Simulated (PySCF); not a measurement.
# C7H13NSi: what the fields show

| atom | x (Å) | y (Å) | z (Å) |
| --- | --- | --- | --- |
| C | 1.0097 | 1.9715 | 0.2118 |
| C | 1.5814 | 0.7870 | -0.0375 |
| C | 2.8824 | 0.3877 | -0.7152 |
| C | 2.3665 | -1.0771 | -0.7486 |
| C | 1.1905 | -0.6298 | 0.1037 |
| C | 0.2802 | -1.3079 | 0.8224 |
| C | -0.7637 | -0.7158 | 1.7056 |
| Si | -2.3935 | -0.4844 | 0.7755 |
| N | -2.1159 | 0.7056 | -0.4522 |
| H | -0.0016 | 2.0493 | 0.6168 |
| H | 1.5326 | 2.9011 | -0.0307 |
| H | 3.0839 | 0.8622 | -1.6878 |
| H | 3.7655 | 0.5221 | -0.0710 |
| H | 2.0796 | -1.4125 | -1.7582 |
| H | 3.0256 | -1.8380 | -0.3032 |
| H | 0.2970 | -2.4021 | 0.7441 |
| H | -0.4547 | 0.2713 | 2.0883 |
| H | -0.9580 | -1.3703 | 2.5716 |
| H | -3.4693 | 0.0312 | 1.6795 |
| H | -2.8361 | -1.8395 | 0.2947 |
| H | -1.2918 | 0.5992 | -1.0369 |
| H | -2.8930 | 1.0719 | -0.9903 |

Geometry: PBE0-D3(BJ)/def2-SVP.

Theory: PySCF 2.14.0, PBE0/pcSseg-1, SCF density, gas phase, non-relativistic.

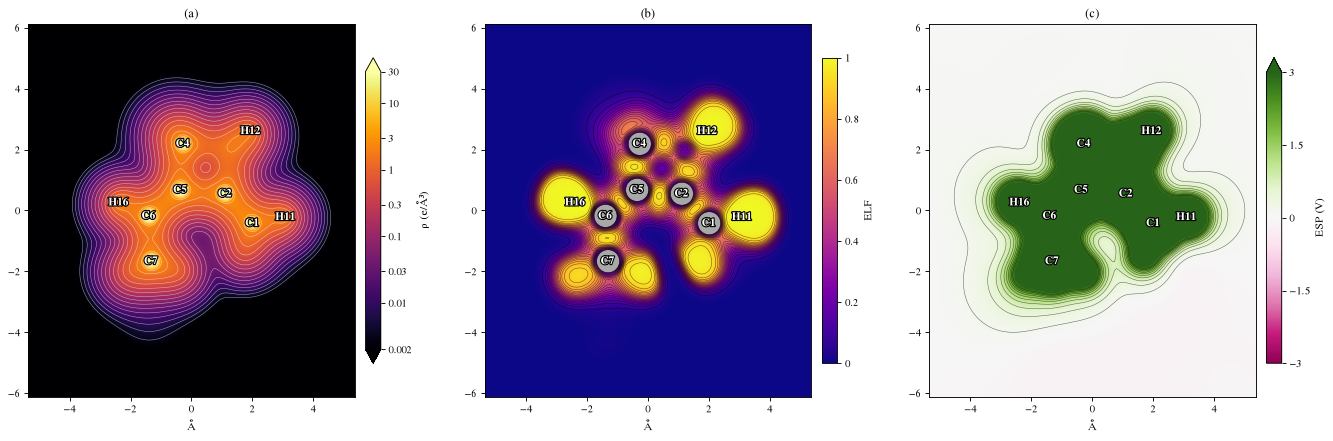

Figure 1. (a) total electron density; (b) ELF; (c) electrostatic potential on the plane of atoms C5, C6 and H16. Grey discs cover the atomic cores in the ELF map.

> What do the fields say about this system?

- Atoms in the plane: C and H.
- C–C (1.34 Å): ρ at the midpoint is about 2.2 e/Å³; the ELF peaks at about 0.95 between the atoms (a multiple bond).
- C–C (1.48 Å): ρ is about 1.8 e/Å³ halfway; the ELF peaks at about 0.95 between the atoms (a covalent bond).
- C–C (1.52 Å): ρ at the midpoint is about 1.7 e/Å³; the ELF peaks at about 0.95 between the atoms; localised, covalent bonding.
- C–H (1.09 Å): ρ is about 2 e/Å³ halfway; the ELF climbs to about 1 towards the hydrogen, as it does in any bond to H: a covalent bond by its length.
- The potential has no marked negative region in this plane.

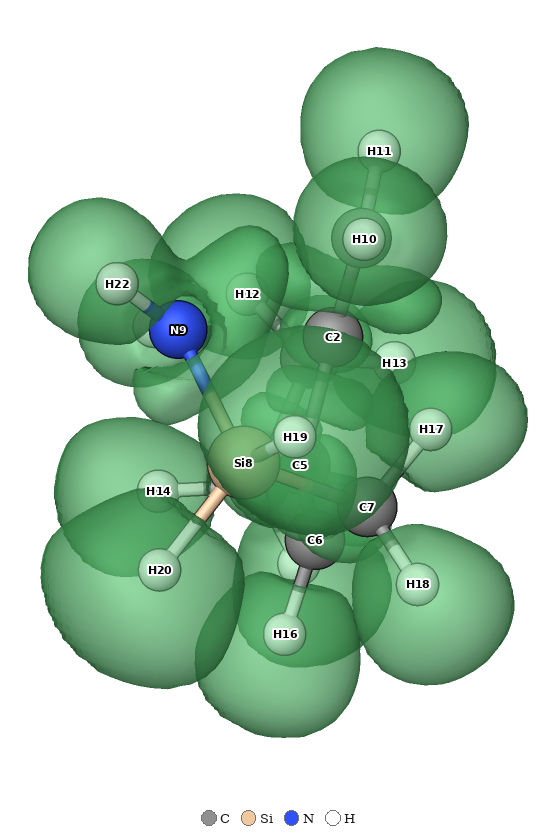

Figure 2. Isosurface of the ELF at 0.8 (green), seen at an oblique angle. Only the valence region is drawn (cores and ρ < 0.01 e/Å³ removed).

> What do the ELF domains correspond to?

The surface consists of seven regions between bonded C–C atoms (shared pairs), one region between bonded C–Si atoms (shared pairs), eleven regions around hydrogen nuclei and one joined region spread over several atoms (H, N), in which their bonds and any lone pairs are merged.


 Si–N (1.73 Å): the ELF peaks at about 0.90 between the atoms; a shared but strongly polarised pair.

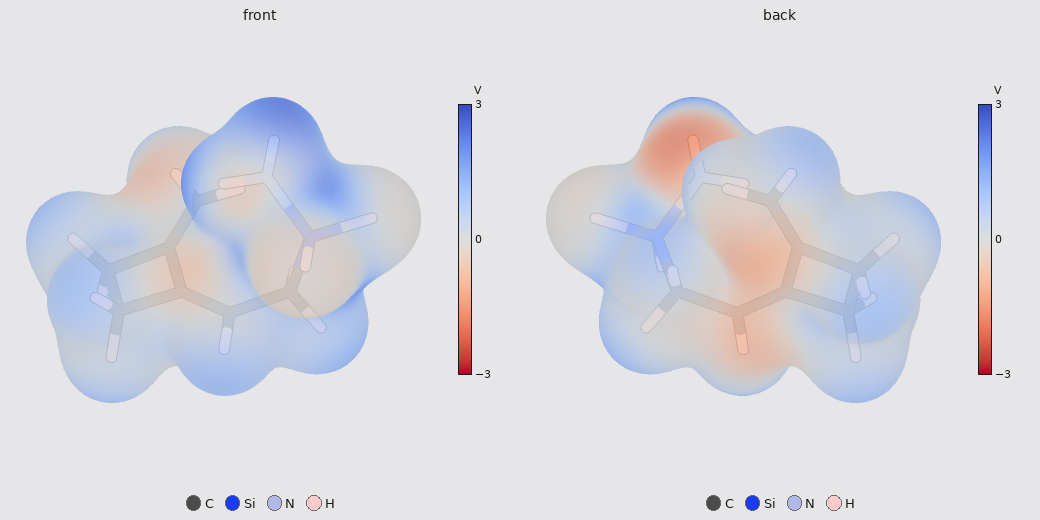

Figure 3. The electrostatic potential painted on the density surface at 0.004 e/bohr³, seen from the front and from behind; the colour scale runs from red (negative) to blue (positive).

> Where is the surface potential most negative and most positive?

The most negative region (about −1.5 V) lies over N9, the most positive (about +2.0 V) over H22. N9 is a likely acceptor of a hydrogen bond.

> What dipole moment does the calculation give?

Its dipole moment is 1.02 D.

The PBE0/pcSseg-1 NMR shielding run behind this (22 atoms in its input) took 1.8 min on one thread of Arm Neoverse N1, with a peak memory of 1.1 GiB. The host was shared with other jobs, which can slow a run.
